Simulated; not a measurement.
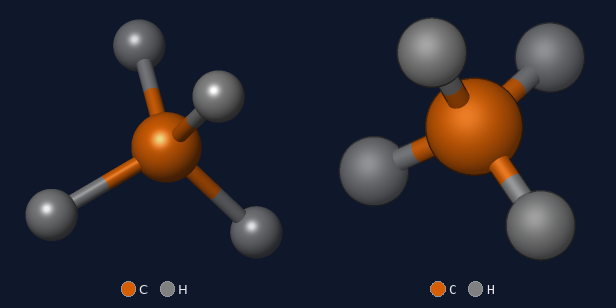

Both panels show the same species.

The geometry was computed by an optimisation with PBE0-D4/def2-TZVP. No frequency run is at hand to confirm it as a minimum.

### Count the atoms of each element.

CH4, 5 atoms: 1 carbon and 4 hydrogen.

### How many bonds of each kind are drawn?

4 C–H. Sticks follow a distance rule.

### How many sets of symmetry-equivalent atoms are there?

2: 1 C, 4 H.

### What is the point group of this geometry?

Td.

Timing: the PBE0-D4/def2-TZVP relaxation behind this (5 atoms in its input) took 1.8 s of wall time on 2 threads (processor not recorded). The program was a development build.
